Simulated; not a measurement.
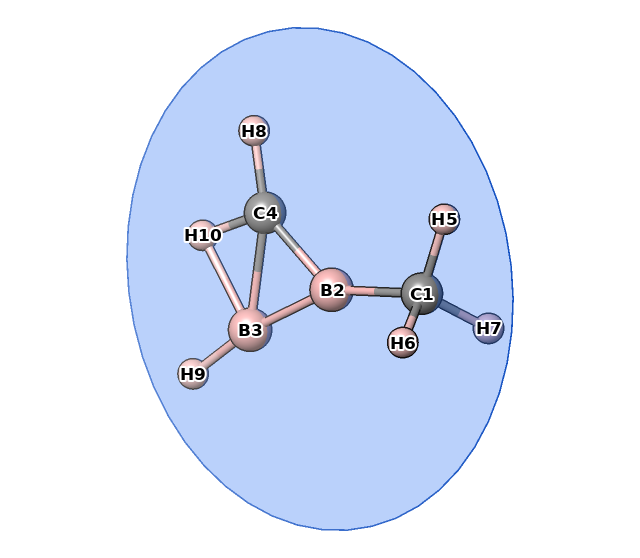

A disc through the centre of mass is drawn in. Depth is shown by fading: the farther an atom, the more it takes the colour of the background. The geometry was computed by an optimisation with PBE0-D4/def2-TZVP. No frequency run is at hand to confirm it as a minimum.

Is the plane of the disc a mirror plane of the structure?

Yes. The reflection leaves C1, B2, B3, C4, H5, H8, H9, H10 in place and moves H6 ↔ H7. The point group is Cs.

Time and hardware: the PBE0-D4/def2-TZVP run behind this (10 atoms in its input) took 1.7 min (wall time) on 2 threads of Arm Neoverse V1. The host was shared with other jobs. The program was a development build.
